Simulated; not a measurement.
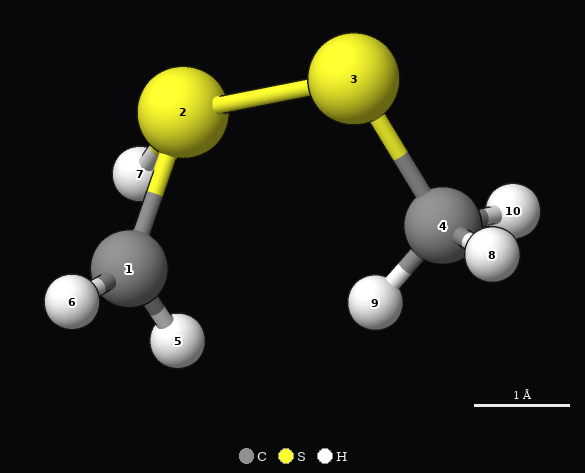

The structure as given in the input (ball-and-stick view, seen at a tilt; atoms are numbered from 1 in the order of the input). Bond lengths as drawn: C–H 1.10 to 1.11 Å, C–S 1.74 to 1.84 Å, H–S 1.50 Å and S–S 2.34 Å.

# Molecular dynamics, with input and output: C$_{2}$H$_{6}$S$_{2}$ (part 1 of 3)

System: C$_{2}$H$_{6}$S$_{2}$.
Method: RKS BLYP-D4/cc-pVDZ.

It belongs to a series of runs on one base structure; here: dynamics from the highest image of the converged band. Figures and captions count atoms from 1; the log counts them from 0 in places.

The input:
```yaml
crystal:
  periodic: [false, false, false]
  atoms:
    - { symbol: C, position_ang: [-1.277168, 1.217566, -0.106543] }
    - { symbol: S, position_ang: [0.403309, 1.652274, 0.03665] }
    - { symbol: S, position_ang: [1.64865, -0.026831, 1.080778] }
    - { symbol: C, position_ang: [0.91392, -1.475318, 0.211938] }
    - { symbol: H, position_ang: [-1.593508, 0.59747, -0.957368] }
    - { symbol: H, position_ang: [-1.93784, 1.254728, 0.778013] }
    - { symbol: H, position_ang: [-0.337972, 2.055329, -1.203969] }
    - { symbol: H, position_ang: [0.919638, -2.331328, 0.914677] }
    - { symbol: H, position_ang: [-0.143291, -1.256167, -0.052567] }
    - { symbol: H, position_ang: [1.487363, -1.739022, -0.698609] }
basis:
  gaussian: { orbitals: cc-pVDZ }
hamiltonian:
  xc: blyp
  dispersion: d4
md:
  timestep: 0.5
  n_steps: 200
  ensemble: nve
  temperature: 300.0
  initial_velocities: maxwell_boltzmann
  seed: 5210
```

Launch command:
```bash
dft run input.yaml --threads 2 --pin off --max-ram 3072MiB --backend cpu --events-out ev --progress --plain --runs-dir out
```

The program's output:
```
Engine: dft, x86_64-unknown-linux-gnu
Functional definition: BLYP
  parameter beta = 0.0042
  parameter a = 0.04918
  parameter b = 0.132
  parameter c = 0.2533
  parameter d = 0.349
  exchange = b88_x(beta = beta)
  correlation = lyp_c(a = a, b = b, c = c, d = d)
1210 factors; their error is unknown
mean field evaluation 1: about -23824.7584 eV, gradient 7.2e1 eV
mean field evaluation 2: about -23779.2610 eV, gradient 1.3e2 eV
mean field evaluation 4: about -23835.8231 eV, gradient 2.5e1 eV
mean field evaluation 8: about -23838.2239 eV, gradient 5.5e-1 eV
mean field evaluation 16: about -23838.1774 eV, gradient 4.1e-4 eV
mean field -23838.17744307 eV, -876.0368629358 hartree, gradient 1.1e-5 eV, S^2 0.000000; 0 other end points of the search recorded, 0 dependent functions left out
the calculation of the forces begins
reference -23838.17776438 eV, -876.0368747437 hartree; 25, 25 occupied and 69, 69 virtual orbitals, 1210 factors
md step     0: t =     0.00 fs  T =   300.0 K  F+E_penalty+E_count = -23838.66892265 eV  E_kin = 0.310224 eV  conserved = -23838.35869865 eV  (31 SCF iters)
these checks for a lower state are left out or cut short: starts, cluster_reference, orbital_swaps, neighbouring_geometries, increment
1210 factors; their error is unknown
mean field -23838.17319187 eV, -876.0367067069 hartree, gradient 1.2e-5 eV, S^2 0.000000; 0 other end points of the search recorded, 0 dependent functions left out
the calculation of the forces begins
reference -23838.17351298 eV, -876.0367185078 hartree; 25, 25 occupied and 69, 69 virtual orbitals, 1210 factors
md step     1: t =     0.50 fs  T =   295.9 K  F+E_penalty+E_count = -23838.66466076 eV  E_kin = 0.306034 eV  conserved = -23838.35862679 eV  (32 SCF iters, 3 dispersion substeps)
[... from here on the SCF iterations and repeated set-up lines of each step are left out, up to the last step ...]
md step     2: t =     1.00 fs  T =   284.4 K  F+E_penalty+E_count = -23838.65257605 eV  E_kin = 0.294118 eV  conserved = -23838.35845837 eV  (32 SCF iters, 3 dispersion substeps)
md step     3: t =     1.50 fs  T =   267.9 K  F+E_penalty+E_count = -23838.63525352 eV  E_kin = 0.277007 eV  conserved = -23838.35824688 eV  (32 SCF iters, 3 dispersion substeps)
md step     4: t =     2.00 fs  T =   249.4 K  F+E_penalty+E_count = -23838.61597604 eV  E_kin = 0.257925 eV  conserved = -23838.35805111 eV  (32 SCF iters, 3 dispersion substeps)
md step     5: t =     2.50 fs  T =   232.0 K  F+E_penalty+E_count = -23838.59780832 eV  E_kin = 0.239891 eV  conserved = -23838.35791736 eV  (33 SCF iters, 3 dispersion substeps)
md step     6: t =     3.00 fs  T =   217.6 K  F+E_penalty+E_count = -23838.58286554 eV  E_kin = 0.224997 eV  conserved = -23838.35786838 eV  (33 SCF iters, 3 dispersion substeps)
md step     7: t =     3.50 fs  T =   207.0 K  F+E_penalty+E_count = -23838.57194936 eV  E_kin = 0.214049 eV  conserved = -23838.35789992 eV  (32 SCF iters, 3 dispersion substeps)
md step     8: t =     4.00 fs  T =   199.8 K  F+E_penalty+E_count = -23838.56459727 eV  E_kin = 0.206609 eV  conserved = -23838.35798807 eV  (31 SCF iters, 3 dispersion substeps)
md step     9: t =     4.50 fs  T =   194.7 K  F+E_penalty+E_count = -23838.55944809 eV  E_kin = 0.201348 eV  conserved = -23838.35809965 eV  (31 SCF iters, 3 dispersion substeps)
md step    10: t =     5.00 fs  T =   190.1 K  F+E_penalty+E_count = -23838.55476782 eV  E_kin = 0.196567 eV  conserved = -23838.35820037 eV  (31 SCF iters, 3 dispersion substeps)
md step    11: t =     5.50 fs  T =   184.5 K  F+E_penalty+E_count = -23838.54900377 eV  E_kin = 0.190745 eV  conserved = -23838.35825892 eV  (31 SCF iters, 3 dispersion substeps)
md step    12: t =     6.00 fs  T =   177.0 K  F+E_penalty+E_count = -23838.54129295 eV  E_kin = 0.183044 eV  conserved = -23838.35824944 eV  (33 SCF iters, 3 dispersion substeps)
md step    13: t =     6.50 fs  T =   168.0 K  F+E_penalty+E_count = -23838.53186980 eV  E_kin = 0.173712 eV  conserved = -23838.35815756 eV  (32 SCF iters, 3 dispersion substeps)
md step    14: t =     7.00 fs  T =   158.9 K  F+E_penalty+E_count = -23838.52227112 eV  E_kin = 0.164280 eV  conserved = -23838.35799121 eV  (32 SCF iters, 3 dispersion substeps)
md step    15: t =     7.50 fs  T =   152.2 K  F+E_penalty+E_count = -23838.51517709 eV  E_kin = 0.157387 eV  conserved = -23838.35778989 eV  (32 SCF iters, 3 dispersion substeps)
md step    16: t =     8.00 fs  T =   151.0 K  F+E_penalty+E_count = -23838.51376930 eV  E_kin = 0.156150 eV  conserved = -23838.35761962 eV  (32 SCF iters, 3 dispersion substeps)
md step    17: t =     8.50 fs  T =   157.8 K  F+E_penalty+E_count = -23838.52070492 eV  E_kin = 0.163159 eV  conserved = -23838.35754573 eV  (33 SCF iters, 3 dispersion substeps)
md step    18: t =     9.00 fs  T =   173.6 K  F+E_penalty+E_count = -23838.53712076 eV  E_kin = 0.179524 eV  conserved = -23838.35759702 eV  (32 SCF iters, 3 dispersion substeps)
md step    19: t =     9.50 fs  T =   197.7 K  F+E_penalty+E_count = -23838.56221644 eV  E_kin = 0.204475 eV  conserved = -23838.35774146 eV  (31 SCF iters, 3 dispersion substeps)
md step    20: t =    10.00 fs  T =   228.1 K  F+E_penalty+E_count = -23838.59374660 eV  E_kin = 0.235847 eV  conserved = -23838.35789920 eV  (31 SCF iters, 3 dispersion substeps)
md step    21: t =    10.50 fs  T =   262.3 K  F+E_penalty+E_count = -23838.62924113 eV  E_kin = 0.271260 eV  conserved = -23838.35798076 eV  (31 SCF iters, 3 dispersion substeps)
md step    22: t =    11.00 fs  T =   299.3 K  F+E_penalty+E_count = -23838.66738526 eV  E_kin = 0.309460 eV  conserved = -23838.35792552 eV  (31 SCF iters, 3 dispersion substeps)
md step    23: t =    11.50 fs  T =   339.7 K  F+E_penalty+E_count = -23838.70897472 eV  E_kin = 0.351255 eV  conserved = -23838.35771970 eV  (32 SCF iters, 3 dispersion substeps)
md step    24: t =    12.00 fs  T =   386.6 K  F+E_penalty+E_count = -23838.75715564 eV  E_kin = 0.399762 eV  conserved = -23838.35739345 eV  (32 SCF iters, 3 dispersion substeps)
md step    25: t =    12.50 fs  T =   444.8 K  F+E_penalty+E_count = -23838.81698669 eV  E_kin = 0.459984 eV  conserved = -23838.35700313 eV  (31 SCF iters, 3 dispersion substeps)
md step    26: t =    13.00 fs  T =   520.2 K  F+E_penalty+E_count = -23838.89454357 eV  E_kin = 0.537926 eV  conserved = -23838.35661729 eV  (31 SCF iters, 3 dispersion substeps)
md step    27: t =    13.50 fs  T =   618.3 K  F+E_penalty+E_count = -23838.99572983 eV  E_kin = 0.639418 eV  conserved = -23838.35631176 eV  (31 SCF iters, 3 dispersion substeps)
md step    28: t =    14.00 fs  T =   743.5 K  F+E_penalty+E_count = -23839.12497824 eV  E_kin = 0.768820 eV  conserved = -23838.35615871 eV  (31 SCF iters, 3 dispersion substeps)
md step    29: t =    14.50 fs  T =   898.5 K  F+E_penalty+E_count = -23839.28535202 eV  E_kin = 0.929156 eV  conserved = -23838.35619613 eV  (31 SCF iters, 3 dispersion substeps)
md step    30: t =    15.00 fs  T =  1086.2 K  F+E_penalty+E_count = -23839.47977902 eV  E_kin = 1.123208 eV  conserved = -23838.35657125 eV  (31 SCF iters, 3 dispersion substeps)
md step    31: t =    15.50 fs  T =  1303.9 K  F+E_penalty+E_count = -23839.70584112 eV  E_kin = 1.348361 eV  conserved = -23838.35748022 eV  (31 SCF iters, 3 dispersion substeps)
md step    32: t =    16.00 fs  T =  1540.4 K  F+E_penalty+E_count = -23839.95184458 eV  E_kin = 1.592857 eV  conserved = -23838.35898734 eV  (31 SCF iters, 3 dispersion substeps)
md step    33: t =    16.50 fs  T =  1776.5 K  F+E_penalty+E_count = -23840.19796152 eV  E_kin = 1.837018 eV  conserved = -23838.36094339 eV  (31 SCF iters, 3 dispersion substeps)
md step    34: t =    17.00 fs  T =  1988.2 K  F+E_penalty+E_count = -23840.41873242 eV  E_kin = 2.055918 eV  conserved = -23838.36281480 eV  (30 SCF iters, 3 dispersion substeps)
md step    35: t =    17.50 fs  T =  2153.0 K  F+E_penalty+E_count = -23840.59011461 eV  E_kin = 2.226397 eV  conserved = -23838.36371735 eV  (30 SCF iters, 3 dispersion substeps)
md step    36: t =    18.00 fs  T =  2260.9 K  F+E_penalty+E_count = -23840.70095818 eV  E_kin = 2.337930 eV  conserved = -23838.36302828 eV  (30 SCF iters, 3 dispersion substeps)
md step    37: t =    18.50 fs  T =  2320.0 K  F+E_penalty+E_count = -23840.76047927 eV  E_kin = 2.399081 eV  conserved = -23838.36139808 eV  (30 SCF iters, 3 dispersion substeps)
md step    38: t =    19.00 fs  T =  2348.7 K  F+E_penalty+E_count = -23840.78937544 eV  E_kin = 2.428724 eV  conserved = -23838.36065190 eV  (29 SCF iters, 3 dispersion substeps)
md step    39: t =    19.50 fs  T =  2355.1 K  F+E_penalty+E_count = -23840.79710914 eV  E_kin = 2.435370 eV  conserved = -23838.36173918 eV  (29 SCF iters, 3 dispersion substeps)
md step    40: t =    20.00 fs  T =  2327.6 K  F+E_penalty+E_count = -23840.77042292 eV  E_kin = 2.406953 eV  conserved = -23838.36347005 eV  (30 SCF iters, 3 dispersion substeps)
md step    41: t =    20.50 fs  T =  2247.2 K  F+E_penalty+E_count = -23840.68790829 eV  E_kin = 2.323768 eV  conserved = -23838.36414079 eV  (30 SCF iters, 3 dispersion substeps)
md step    42: t =    21.00 fs  T =  2106.4 K  F+E_penalty+E_count = -23840.54156074 eV  E_kin = 2.178236 eV  conserved = -23838.36332446 eV  (30 SCF iters, 3 dispersion substeps)
md step    43: t =    21.50 fs  T =  1916.1 K  F+E_penalty+E_count = -23840.34303045 eV  E_kin = 1.981364 eV  conserved = -23838.36166646 eV  (30 SCF iters, 3 dispersion substeps)
md step    44: t =    22.00 fs  T =  1698.0 K  F+E_penalty+E_count = -23840.11576344 eV  E_kin = 1.755842 eV  conserved = -23838.35992118 eV  (31 SCF iters, 3 dispersion substeps)
md step    45: t =    22.50 fs  T =  1476.2 K  F+E_penalty+E_count = -23839.88501415 eV  E_kin = 1.526513 eV  conserved = -23838.35850080 eV  (31 SCF iters, 3 dispersion substeps)
md step    46: t =    23.00 fs  T =  1271.2 K  F+E_penalty+E_count = -23839.67206690 eV  E_kin = 1.314546 eV  conserved = -23838.35752103 eV  (32 SCF iters, 3 dispersion substeps)
md step    47: t =    23.50 fs  T =  1097.6 K  F+E_penalty+E_count = -23839.49199647 eV  E_kin = 1.135039 eV  conserved = -23838.35695726 eV  (32 SCF iters, 3 dispersion substeps)
md step    48: t =    24.00 fs  T =   963.2 K  F+E_penalty+E_count = -23839.35275264 eV  E_kin = 0.996048 eV  conserved = -23838.35670436 eV  (32 SCF iters, 3 dispersion substeps)
md step    49: t =    24.50 fs  T =   870.4 K  F+E_penalty+E_count = -23839.25672927 eV  E_kin = 0.900094 eV  conserved = -23838.35663494 eV  (32 SCF iters, 3 dispersion substeps)
md step    50: t =    25.00 fs  T =   819.6 K  F+E_penalty+E_count = -23839.20417711 eV  E_kin = 0.847497 eV  conserved = -23838.35668052 eV  (32 SCF iters, 3 dispersion substeps)
md step    51: t =    25.50 fs  T =   810.1 K  F+E_penalty+E_count = -23839.19451299 eV  E_kin = 0.837694 eV  conserved = -23838.35681947 eV  (31 SCF iters, 3 dispersion substeps)
md step    52: t =    26.00 fs  T =   840.3 K  F+E_penalty+E_count = -23839.22596211 eV  E_kin = 0.868929 eV  conserved = -23838.35703328 eV  (31 SCF iters, 3 dispersion substeps)
md step    53: t =    26.50 fs  T =   907.2 K  F+E_penalty+E_count = -23839.29544050 eV  E_kin = 0.938138 eV  conserved = -23838.35730209 eV  (31 SCF iters, 3 dispersion substeps)
md step    54: t =    27.00 fs  T =  1007.2 K  F+E_penalty+E_count = -23839.39914793 eV  E_kin = 1.041530 eV  conserved = -23838.35761802 eV  (31 SCF iters, 3 dispersion substeps)
md step    55: t =    27.50 fs  T =  1136.7 K  F+E_penalty+E_count = -23839.53353376 eV  E_kin = 1.175480 eV  conserved = -23838.35805337 eV  (31 SCF iters, 3 dispersion substeps)
md step    56: t =    28.00 fs  T =  1291.5 K  F+E_penalty+E_count = -23839.69434291 eV  E_kin = 1.335510 eV  conserved = -23838.35883302 eV  (31 SCF iters, 3 dispersion substeps)
md step    57: t =    28.50 fs  T =  1461.4 K  F+E_penalty+E_count = -23839.87147167 eV  E_kin = 1.511176 eV  conserved = -23838.36029587 eV  (31 SCF iters, 3 dispersion substeps)
md step    58: t =    29.00 fs  T =  1625.5 K  F+E_penalty+E_count = -23840.04372405 eV  E_kin = 1.680925 eV  conserved = -23838.36279883 eV  (31 SCF iters, 3 dispersion substeps)
md step    59: t =    29.50 fs  T =  1749.8 K  F+E_penalty+E_count = -23840.17595605 eV  E_kin = 1.809431 eV  conserved = -23838.36652501 eV  (30 SCF iters, 3 dispersion substeps)
md step    60: t =    30.00 fs  T =  1787.5 K  F+E_penalty+E_count = -23840.21912198 eV  E_kin = 1.848450 eV  conserved = -23838.37067216 eV  (30 SCF iters, 3 dispersion substeps)
md step    61: t =    30.50 fs  T =  1695.6 K  F+E_penalty+E_count = -23840.12548161 eV  E_kin = 1.753339 eV  conserved = -23838.37214281 eV  (30 SCF iters, 3 dispersion substeps)
md step    62: t =    31.00 fs  T =  1479.0 K  F+E_penalty+E_count = -23839.89556290 eV  E_kin = 1.529431 eV  conserved = -23838.36613218 eV  (30 SCF iters, 3 dispersion substeps)
md step    63: t =    31.50 fs  T =  1243.4 K  F+E_penalty+E_count = -23839.63914902 eV  E_kin = 1.285797 eV  conserved = -23838.35335205 eV  (30 SCF iters, 3 dispersion substeps)
md step    64: t =    32.00 fs  T =  1161.6 K  F+E_penalty+E_count = -23839.54793678 eV  E_kin = 1.201217 eV  conserved = -23838.34672002 eV  (30 SCF iters, 3 dispersion substeps)
md step    65: t =    32.50 fs  T =  1314.5 K  F+E_penalty+E_count = -23839.71467003 eV  E_kin = 1.359294 eV  conserved = -23838.35537618 eV  (30 SCF iters, 3 dispersion substeps)
md step    66: t =    33.00 fs  T =  1593.7 K  F+E_penalty+E_count = -23840.01645244 eV  E_kin = 1.647982 eV  conserved = -23838.36847016 eV  (30 SCF iters, 3 dispersion substeps)
md step    67: t =    33.50 fs  T =  1819.3 K  F+E_penalty+E_count = -23840.25521688 eV  E_kin = 1.881296 eV  conserved = -23838.37392107 eV  (30 SCF iters, 3 dispersion substeps)
md step    68: t =    34.00 fs  T =  1892.9 K  F+E_penalty+E_count = -23840.32945220 eV  E_kin = 1.957392 eV  conserved = -23838.37206066 eV  (30 SCF iters, 3 dispersion substeps)
md step    69: t =    34.50 fs  T =  1816.8 K  F+E_penalty+E_count = -23840.24646767 eV  E_kin = 1.878718 eV  conserved = -23838.36775000 eV  (30 SCF iters, 3 dispersion substeps)
md step    70: t =    35.00 fs  T =  1639.8 K  F+E_penalty+E_count = -23840.05938428 eV  E_kin = 1.695656 eV  conserved = -23838.36372873 eV  (31 SCF iters, 3 dispersion substeps)
md step    71: t =    35.50 fs  T =  1416.4 K  F+E_penalty+E_count = -23839.82519264 eV  E_kin = 1.464701 eV  conserved = -23838.36049142 eV  (31 SCF iters, 3 dispersion substeps)
md step    72: t =    36.00 fs  T =  1195.1 K  F+E_penalty+E_count = -23839.59370660 eV  E_kin = 1.235829 eV  conserved = -23838.35787797 eV  (31 SCF iters, 3 dispersion substeps)
md step    73: t =    36.50 fs  T =  1014.5 K  F+E_penalty+E_count = -23839.40497415 eV  E_kin = 1.049024 eV  conserved = -23838.35595011 eV  (31 SCF iters, 3 dispersion substeps)
md step    74: t =    37.00 fs  T =   900.6 K  F+E_penalty+E_count = -23839.28636119 eV  E_kin = 0.931254 eV  conserved = -23838.35510704 eV  (31 SCF iters, 3 dispersion substeps)
md step    75: t =    37.50 fs  T =   864.7 K  F+E_penalty+E_count = -23839.24974645 eV  E_kin = 0.894133 eV  conserved = -23838.35561372 eV  (32 SCF iters, 3 dispersion substeps)
md step    76: t =    38.00 fs  T =   899.9 K  F+E_penalty+E_count = -23839.28759258 eV  E_kin = 0.930560 eV  conserved = -23838.35703249 eV  (32 SCF iters, 3 dispersion substeps)
md step    77: t =    38.50 fs  T =   986.2 K  F+E_penalty+E_count = -23839.37830716 eV  E_kin = 1.019801 eV  conserved = -23838.35850654 eV  (32 SCF iters, 3 dispersion substeps)
md step    78: t =    39.00 fs  T =  1101.5 K  F+E_penalty+E_count = -23839.49840595 eV  E_kin = 1.139002 eV  conserved = -23838.35940390 eV  (33 SCF iters, 3 dispersion substeps)
md step    79: t =    39.50 fs  T =  1231.0 K  F+E_penalty+E_count = -23839.63263004 eV  E_kin = 1.272994 eV  conserved = -23838.35963635 eV  (33 SCF iters, 3 dispersion substeps)
md step    80: t =    40.00 fs  T =  1370.1 K  F+E_penalty+E_count = -23839.77632941 eV  E_kin = 1.416766 eV  conserved = -23838.35956348 eV  (30 SCF iters, 3 dispersion substeps)
md step    81: t =    40.50 fs  T =  1519.2 K  F+E_penalty+E_count = -23839.93058310 eV  E_kin = 1.570928 eV  conserved = -23838.35965524 eV  (32 SCF iters, 3 dispersion substeps)
md step    82: t =    41.00 fs  T =  1677.6 K  F+E_penalty+E_count = -23840.09515103 eV  E_kin = 1.734736 eV  conserved = -23838.36041549 eV  (31 SCF iters, 3 dispersion substeps)
md step    83: t =    41.50 fs  T =  1834.7 K  F+E_penalty+E_count = -23840.25950364 eV  E_kin = 1.897266 eV  conserved = -23838.36223743 eV  (31 SCF iters, 3 dispersion substeps)
md step    84: t =    42.00 fs  T =  1965.9 K  F+E_penalty+E_count = -23840.39793742 eV  E_kin = 2.032862 eV  conserved = -23838.36507538 eV  (31 SCF iters, 3 dispersion substeps)
md step    85: t =    42.50 fs  T =  2035.5 K  F+E_penalty+E_count = -23840.47272569 eV  E_kin = 2.104870 eV  conserved = -23838.36785574 eV  (31 SCF iters, 3 dispersion substeps)
md step    86: t =    43.00 fs  T =  2014.9 K  F+E_penalty+E_count = -23840.45150210 eV  E_kin = 2.083543 eV  conserved = -23838.36795931 eV  (31 SCF iters, 3 dispersion substeps)
md step    87: t =    43.50 fs  T =  1916.1 K  F+E_penalty+E_count = -23840.34420775 eV  E_kin = 1.981378 eV  conserved = -23838.36282946 eV  (31 SCF iters, 3 dispersion substeps)
md step    88: t =    44.00 fs  T =  1815.8 K  F+E_penalty+E_count = -23840.23271470 eV  E_kin = 1.877646 eV  conserved = -23838.35506879 eV  (30 SCF iters, 3 dispersion substeps)
md step    89: t =    44.50 fs  T =  1812.2 K  F+E_penalty+E_count = -23840.22721258 eV  E_kin = 1.873990 eV  conserved = -23838.35322303 eV  (30 SCF iters, 3 dispersion substeps)
md step    90: t =    45.00 fs  T =  1926.1 K  F+E_penalty+E_count = -23840.35192131 eV  E_kin = 1.991733 eV  conserved = -23838.36018854 eV  (30 SCF iters, 3 dispersion substeps)
md step    91: t =    45.50 fs  T =  2069.7 K  F+E_penalty+E_count = -23840.50837694 eV  E_kin = 2.140204 eV  conserved = -23838.36817286 eV  (30 SCF iters, 3 dispersion substeps)
md step    92: t =    46.00 fs  T =  2133.1 K  F+E_penalty+E_count = -23840.57644648 eV  E_kin = 2.205765 eV  conserved = -23838.37068140 eV  (30 SCF iters, 3 dispersion substeps)
md step    93: t =    46.50 fs  T =  2068.4 K  F+E_penalty+E_count = -23840.50725323 eV  E_kin = 2.138916 eV  conserved = -23838.36833733 eV  (30 SCF iters, 3 dispersion substeps)
md step    94: t =    47.00 fs  T =  1894.6 K  F+E_penalty+E_count = -23840.32337781 eV  E_kin = 1.959150 eV  conserved = -23838.36422829 eV  (30 SCF iters, 3 dispersion substeps)
md step    95: t =    47.50 fs  T =  1661.2 K  F+E_penalty+E_count = -23840.07821225 eV  E_kin = 1.717777 eV  conserved = -23838.36043532 eV  (31 SCF iters, 3 dispersion substeps)
md step    96: t =    48.00 fs  T =  1418.5 K  F+E_penalty+E_count = -23839.82468754 eV  E_kin = 1.466821 eV  conserved = -23838.35786699 eV  (31 SCF iters, 3 dispersion substeps)
md step    97: t =    48.50 fs  T =  1202.4 K  F+E_penalty+E_count = -23839.60009470 eV  E_kin = 1.243337 eV  conserved = -23838.35675779 eV  (31 SCF iters, 3 dispersion substeps)
md step    98: t =    49.00 fs  T =  1028.9 K  F+E_penalty+E_count = -23839.42073089 eV  E_kin = 1.063930 eV  conserved = -23838.35680084 eV  (31 SCF iters, 3 dispersion substeps)
md step    99: t =    49.50 fs  T =   897.3 K  F+E_penalty+E_count = -23839.28520582 eV  E_kin = 0.927872 eV  conserved = -23838.35733393 eV  (31 SCF iters, 3 dispersion substeps)
md step   100: t =    50.00 fs  T =   799.8 K  F+E_penalty+E_count = -23839.18485131 eV  E_kin = 0.827078 eV  conserved = -23838.35777324 eV  (31 SCF iters, 3 dispersion substeps)
md step   101: t =    50.50 fs  T =   729.9 K  F+E_penalty+E_count = -23839.11265241 eV  E_kin = 0.754818 eV  conserved = -23838.35783488 eV  (31 SCF iters, 3 dispersion substeps)
```

Time and hardware: the BLYP-D4/cc-pVDZ dynamics run behind this (10 atoms in its input) took 2 min (wall time) on 2 threads of AMD EPYC 9R45 (Zen 5), with a peak memory of 0.16 GiB. The host was shared, and the program was a development build.
